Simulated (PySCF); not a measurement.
**C$_{3}$H$_{9}$Al (AlMe3): density, localisation and related maps**

```yaml
atoms:
  - { symbol: Al, position_ang: [0.0038, -0.0053, -0.0014] }
  - { symbol: C, position_ang: [1.9664, -0.0396, -0.0329] }
  - { symbol: H, position_ang: [2.3925, -1.0533, -0.0931] }
  - { symbol: H, position_ang: [2.3801, 0.4421, 0.8711] }
  - { symbol: H, position_ang: [2.3566, 0.5409, -0.8874] }
  - { symbol: C, position_ang: [-0.9466, 1.7123, 0.0045] }
  - { symbol: H, position_ang: [-1.5660, 1.8138, 0.9136] }
  - { symbol: H, position_ang: [-1.6502, 1.7781, -0.8442] }
  - { symbol: H, position_ang: [-0.2832, 2.5902, -0.0435] }
  - { symbol: C, position_ang: [-1.0101, -1.6860, 0.0296] }
  - { symbol: H, position_ang: [-2.1022, -1.5422, 0.0452] }
  - { symbol: H, position_ang: [-0.7416, -2.2946, 0.9111] }
  - { symbol: H, position_ang: [-0.7689, -2.3084, -0.8504] }
```

Geometry: PBE0-D3(BJ)/def2-SVP.

Level of theory: PBE0/pcSseg-1 Al:pcSseg-2, SCF density, gas phase, non-relativistic in PySCF.

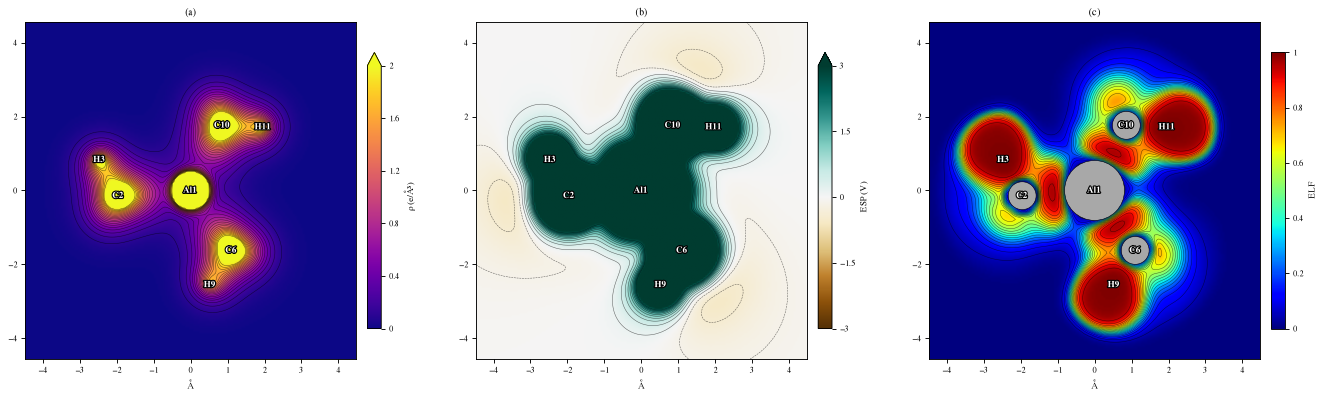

Figure 1. (a) total electron density; (b) molecular electrostatic potential; (c) electron localisation function on the plane of atoms Al1, C2 and H3. Grey discs cover the atomic cores in the ELF map.

Interpret the plot.

- Atoms in the plane: Al, C and H.
- C–Al (1.96 Å): ρ is about 0.73 e/Å³ halfway; the ELF peaks at about 0.95 between the atoms, as expected for a polar covalent bond.
- C–H (1.10 Å): ρ is about 1.9 e/Å³ halfway; the ELF climbs to about 1 towards the hydrogen, as it does in any bond to H: an ordinary covalent bond to hydrogen.
- In this plane, outside the dense part of the molecule, the potential is most negative (−0.5 V) near C2, C6 and C10.

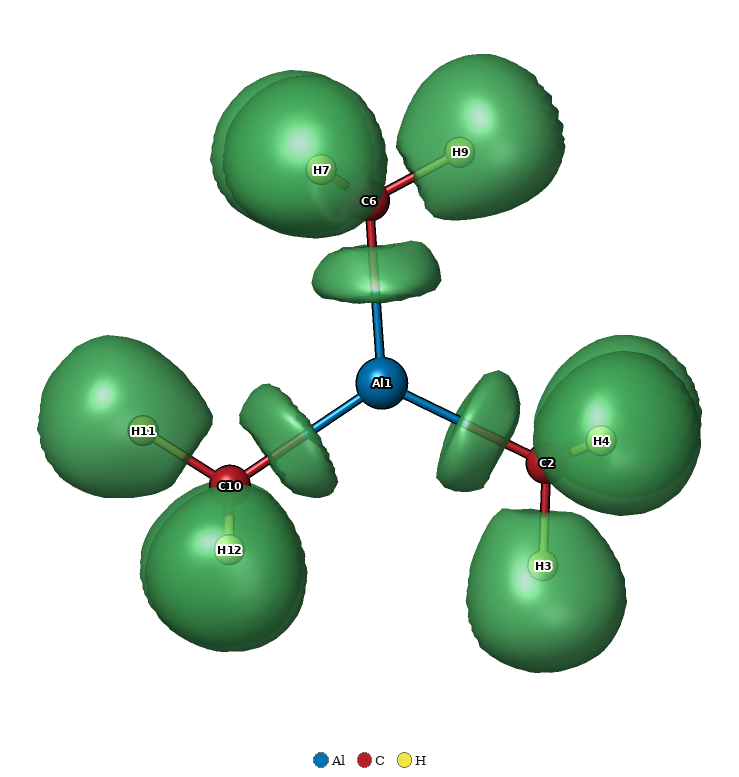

Figure 2. Isosurface of the ELF at 0.8 (green), seen at a tilt. Core shells and regions of very low density are left out.

Identify the bonds, lone pairs and shells in this picture.

The surface consists of three regions between bonded Al–C atoms (shared pairs) and nine regions around hydrogen nuclei.

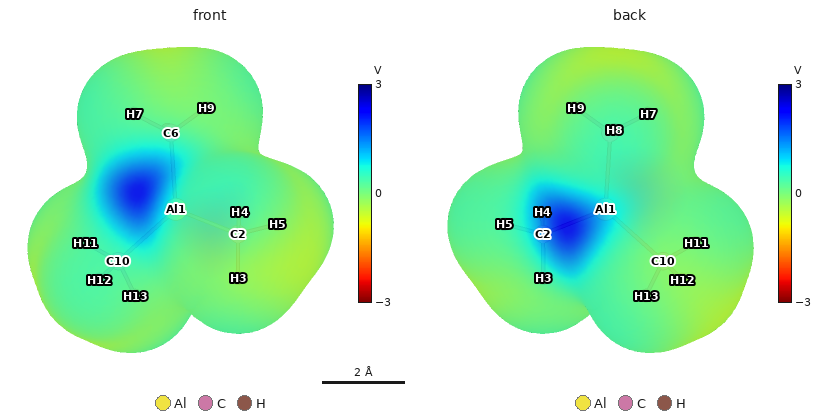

Figure 3. The electrostatic potential painted on the density surface at 0.001 e/bohr³, seen from the front and from behind; red is negative and blue positive.

Describe the electrostatic potential map.

The most negative region (about −0.5 V) lies over C2, C6 and C10, the most positive (about +2.1 V) over Al1.

What dipole moment does the calculation give?

Its dipole moment is zero.

Run time: the PBE0/pcSseg-1 Al:pcSseg-2 NMR shielding run behind this (13 atoms in its input) took 13 s of wall time on one thread of Arm Neoverse V1, with a peak memory of 0.62 GiB. The host was shared with other jobs.
